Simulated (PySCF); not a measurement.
# C5H6, SMILES `C1=CCC=C1`: electronic structure

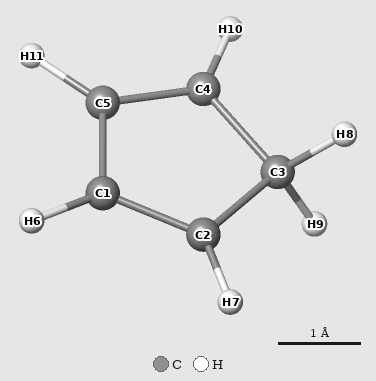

The molecule, with its atoms numbered as below. No frequency check shows the geometry to be a minimum.

Cartesian coordinates (Å):

```
C1       0.9851    0.7241    0.0001
C2      -0.2790    1.1654   -0.0003
C3      -1.2123   -0.0001    0.0004
C4      -0.2788   -1.1654   -0.0001
C5       0.9853   -0.7239    0.0000
H6       1.8783    1.3232    0.0006
H7      -0.6171    2.1854   -0.0006
H8      -1.8622   -0.0001    0.8779
H9      -1.8623   -0.0001   -0.8776
H10     -0.6168   -2.1854   -0.0005
H11      1.8785   -1.3229   -0.0002
```

Part 1: Excited states

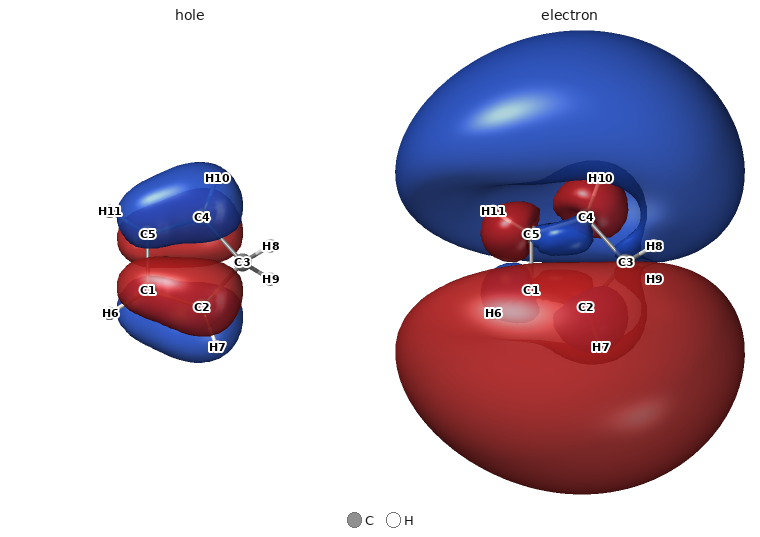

Leading natural transition orbital pair of S₃ (TDA singlet states); the surfaces enclose about 85 % of each orbital's density.

Method: ωB97X/6-311+G**; geometry: GFN2-xTB; program: PySCF.

> Characterise the state.

7.15 eV (173 nm), f = 0.057, π → diffuse (Rydberg-like) orbital; the leading pair carries 94 %; hole on C2 and C4 (26 % each) and C1 and C5 (17 % each), electron on H7 and H10 (16 % each), C2 and C4 (14 % each) and C1 and C5 (8 % each) (atom shares of so diffuse an orbital are rough); their centroids lie 0.1 Å apart. In canonical orbitals it is mainly HOMO → LUMO+2 (89 %). The HOMO–LUMO gap is 10.21 eV.

Part 2: Localised orbitals

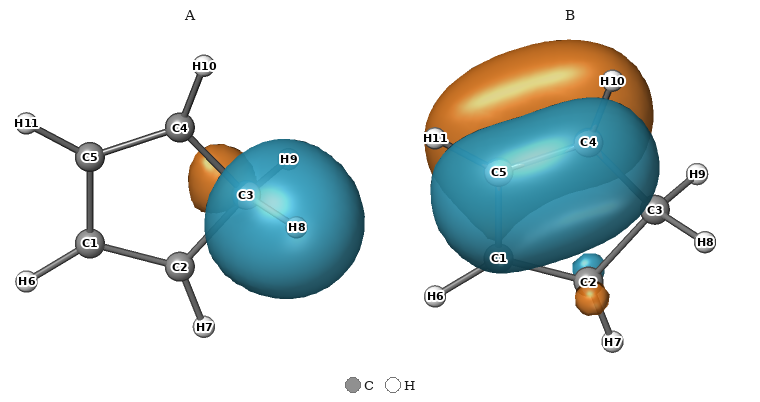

Intrinsic bond orbitals (IBO), occupied; each surface holds about 85 % of the orbital's density. Energies are diagonal elements of the Fock matrix.

Level of theory: HF/def2-SVPD (PySCF), at a geometry from GFN2-xTB.

> Name the orbitals, with their atomic make-up and energies.

By panel:
- A: σ bond C3–H8 (C3 56 %, H8 42 %; −17.8 eV)
- B: π bond C5–C4 (C5 49 %, C4 48 %; −10.3 eV)

> How do all the valence pairs divide up?

13 pairs: 11 σ bonds and 2 two-centre π bonds.

Part 3: Stretching a bond

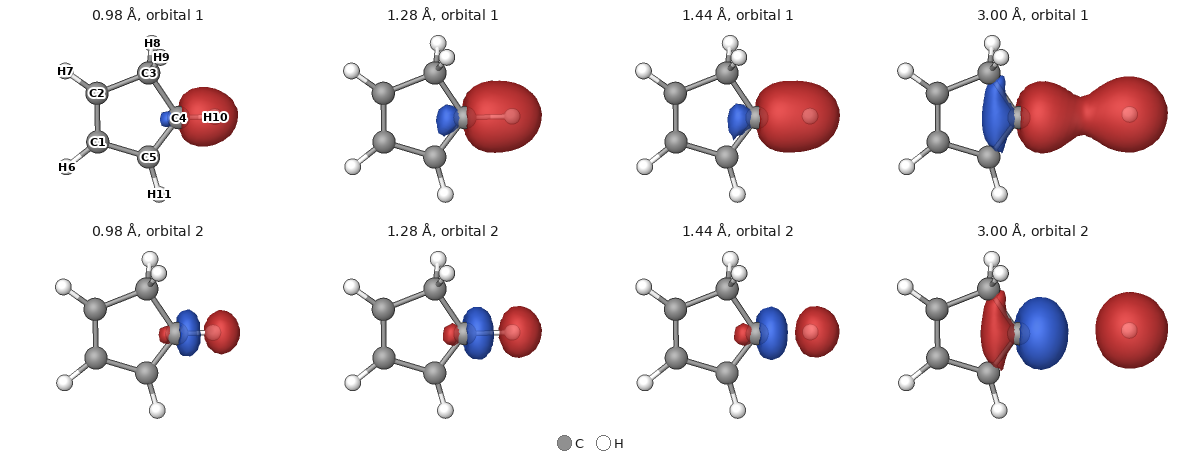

Rigid stretch of the C4–H10 bond. The two CASSCF(2,2) natural orbitals nearest half filling (orbital 1 the more occupied).

Method: 6-31G* basis; geometry: GFN2-xTB; program: PySCF.

> How do the occupations change along the stretch?

0.98 Å: 1.99 and 0.01; 1.28 Å: 1.97 and 0.03; 1.44 Å: 1.95 and 0.05; 3.00 Å: 1.27 and 0.73. At the longest distance computed (3.00 Å) they are 1.27 and 0.73, and the effective number of unpaired electrons is 1.7.

UHF's ⟨S²⟩ passes 1 along the scan (up to 1.55), so it also polarises electrons outside the stretched bond; its energy lowering isn't due to that bond alone.

UHF already breaks spin symmetry near equilibrium here (⟨S²⟩ = 0.40 at 1.07 Å), for reasons apart from this bond.

> How much energy does the stretch cost?

By CASSCF, 4.7 eV from the lowest point of the scan (1.07 Å) to 3.00 Å; RHF gives 8.0 eV from its own lowest point. The fragments aren't relaxed and dynamic correlation is missing, so this isn't a bond dissociation energy.

Cost: 3 timed runs behind this (inputs of 11 atoms) took 1.6 s to 4.9 min of wall time each, on one thread of Intel Xeon Platinum 8488C (Sapphire Rapids). The hosts were shared, so the times are rough.
